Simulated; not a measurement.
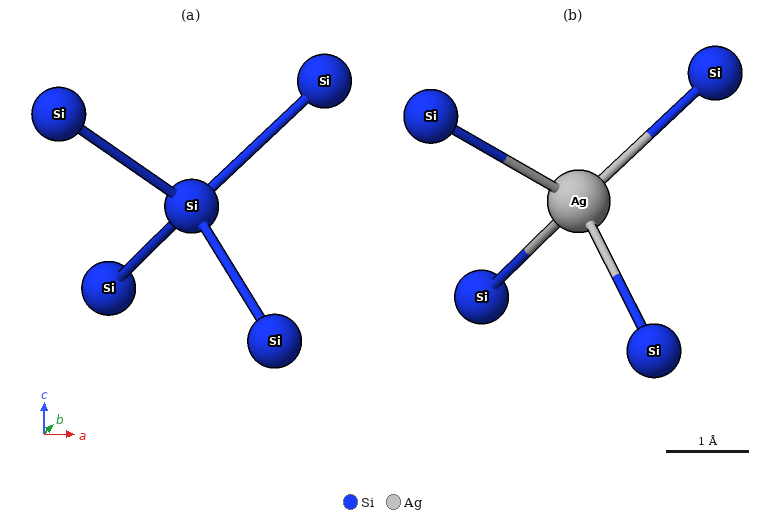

Left: perfect Si. Right: the same region with one point defect, after relaxing the atoms in a supercell of 64 sites. Style: ball-and-stick. Shown: the atoms within 3.3 Å of one point, slightly off an axis.

Level of theory: DFT, HSE06, PAW, plane waves. Settings: plane-wave cutoff 420 eV; k-point mesh 1 × 1 × 1; mesh shifted by (0.25, 0.25, 0.25); no spin polarisation. Fermi-Dirac smearing of 0.01 eV. A uniform background neutralises the charged cell. The axes drawn are those of the host's conventional cell.

### Which defect is it?

A silicon atom is replaced by silver.

The charge state of the cell is +1.

### What does the relaxation do around it?

In the host the Si atom has 4 Si at 2.35 Å; the Ag atom ends with 4 Si at 2.41 to 2.51 Å. Of the host's atoms, a silicon atom moves furthest from its site, by 0.16 Å. The Ag atom itself moves 0.10 Å from where it was put.

Limits of the set-up: the cell is charged, on a uniform background, and energies carry no finite-size correction.

Cost: the HSE06 relaxation behind this (64 atoms in its input) took 30 s of wall time on one NVIDIA GB300 GPU, with 8 threads of Arm Neoverse V2. The machine was shared, and the program was a development build.
